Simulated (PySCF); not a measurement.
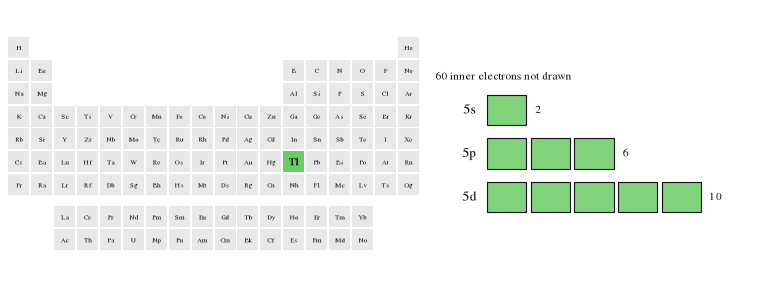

Fig. 1: Left, the place of thallium in the periodic table; right, the outer shells of the nominal configuration: a box for each of the 2l + 1 orbitals, shaded by the share of the shell that is filled, with the electron count at the right.

**Atomic calculation, with input and output: Tl³⁺**

System: Tl³⁺, configuration 1s2 2s2 2p6 3s2 3p6 3d10 4s2 4p6 4d10 4f14 5s2 5p6 5d10, multiplicity 1.
Method: unrestricted PBE0, x2c-TZVPPall plus 1 even-tempered diffuse shell per l, spin-free X2C-1e, Gaussian nucleus (PySCF).

**Input file**
```python
from pyscf import gto, scf, dft, mp, cc
import basis_set_exchange as bse
mol = gto.M(atom="Tl 0 0 0", charge=3, spin=0, symmetry="D2h",
            basis=gto.basis.parse(bse.get_basis("x2c-TZVPPall", elements=["Tl"], fmt="nwchem", augment_diffuse=1)),
            nucmod="G")
mf = dft.UKS(mol, xc="PBE0").sfx2c1e()
mf.irrep_nelec = {'Ag': (11, 11), 'B1g': (3, 3), 'B2g': (3, 3), 'B3g': (3, 3), 'Au': (1, 1), 'B1u': (6, 6), 'B2u': (6, 6), 'B3u': (6, 6)}
mf.kernel()
```

The script is an equivalent of what the driver set up; the driver started from orbitals of its own, so the log can be shorter than this script's would be, and it computed the properties (radii, ⟨L²⟩, response) afterwards. It held the occupations shell by shell, which the script's counts by irreducible representation don't always enforce.

**Output (extracts)**
```
damping factor = 0
level_shift factor = 0
DIIS = <class 'pyscf.scf.diis.CDIIS'>
diis_start_cycle = 1
diis_space = 10
diis_damp = 0
SCF conv_tol = 1e-09
SCF conv_tol_grad = None
number electrons alpha = 39  beta = 39
XC functionals = PBE0
    C. Adamo and V. Barone.,  J. Chem. Phys. 110, 6158 (1999)
    M. Ernzerhof and G. E. Scuseria.,  J. Chem. Phys. 110, 5029 (1999)
cycle= 1 E= -20247.1796573011  delta_E= -0.0151  |g|= 0.0785  |ddm|= 0.243
cycle= 2 E= -20247.1797861224  delta_E= -0.000129  |g|= 0.0529  |ddm|= 0.0621
cycle= 3 E= -20247.1800761674  delta_E= -0.00029  |g|= 0.00565  |ddm|= 0.0281
cycle= 4 E= -20247.1800809018  delta_E= -4.73e-06  |g|= 0.000181  |ddm|= 0.00321
cycle= 5 E= -20247.1800809085  delta_E= -6.72e-09  |g|= 6.63e-06  |ddm|= 0.0001
cycle= 6 E= -20247.1800809085  delta_E= 3.64e-12  |g|= 3.03e-08  |ddm|= 4.41e-06
converged SCF energy = -20247.1800809085  <S^2> = -3.5527137e-14  2S+1 = 1
```

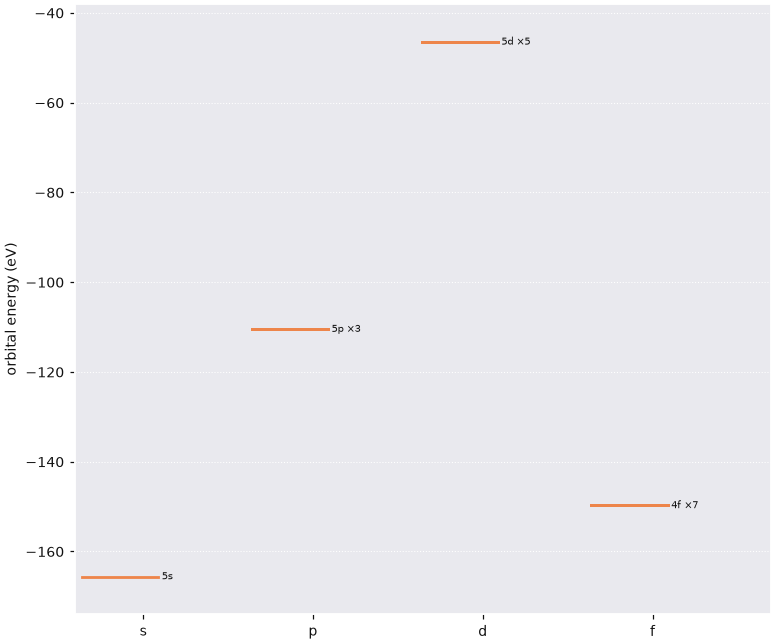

Fig. 2: Orbital energies of the mean field, from the top down to −165.6 eV, by angular momentum; ×n counts the orbitals under one label. The highest filled orbital is 5d at −46.5 eV, the lowest empty one s at −33.4 eV.

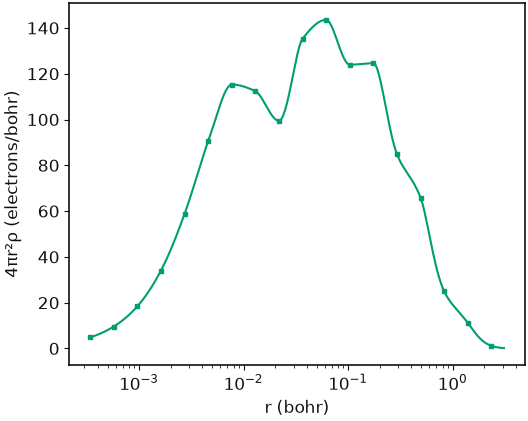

Fig. 3: Spherically averaged radial density 4πr²ρ of the mean field; markers are the stored points, which are sparse, and the line is a monotone interpolation between them. The largest stored value is 144 electrons/bohr at r = 0.062 bohr. Root-mean-square radii of the shells: 4p 0.444, 4d 0.472, 4f 0.512, 5s 0.934, 5p 1.07, 5d 1.44 bohr.

**Results in brief**

```tsv
quantity	value
outcome	converged
total energy	−20247.1801 hartree
static polarisability	5.25 bohr³
C₆ of the like pair	30.3 hartree bohr⁶
SCF iterations	6
hardware	1 CPU thread, shared host
CPU time	44 s (integrals apart)
```

**Remarks**

Radii and densities are those of the two-component orbitals, without the picture-change correction, so the innermost s shells come out slightly too small (about 1 % for 1s near Z = 40, more for heavier atoms).
